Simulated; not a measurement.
# AlCl₃ and InCl₃ side by side

AlCl₃ and InCl₃ in single layers of one structure, both calculated with the PBE functional. They differ in one element alone, Al and In, which stand in one column of the periodic table. Each panel has its zero at its own valence-band top.

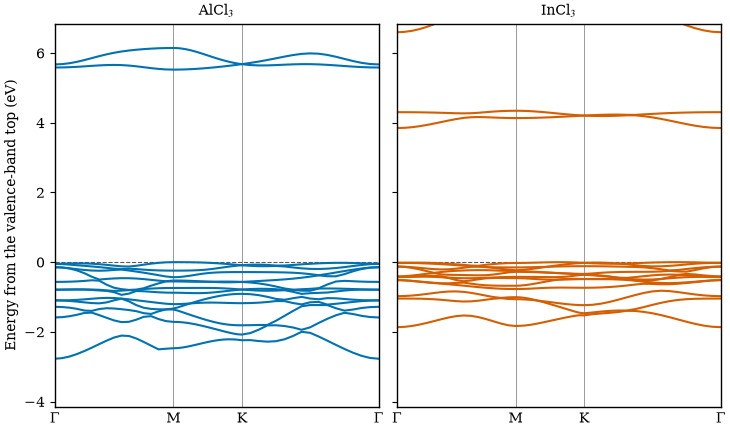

| compound | a (Å) | gap on the path (eV) | kind | valence top | conduction bottom |
| --- | --- | --- | --- | --- | --- |
| AlCl₃ | 5.95 | 5.53 | direct | M | M |
| InCl₃ | 6.47 | 3.85 | indirect | between Γ and K (about 31 % of the way from Γ) | Γ |

From AlCl₃ to InCl₃ the gap falls, from 5.53 to 3.85 eV. AlCl₃ is direct and InCl₃ is indirect. Spin–orbit coupling is left out, which matters most for the heaviest of them.

What the underlying runs cost (SCF, bands and DOS, PBE-D3(BJ), 8 atoms, k-mesh 12×12×1, cutoff 420 eV), on shared hosts:

| formula | hardware | wall time |
| --- | --- | --- |
| AlCl3 | 2 threads of Arm Neoverse V2 | 61 s |
| InCl3 | 2 threads of Intel Xeon Platinum 8488C (Sapphire Rapids) | 43 s |
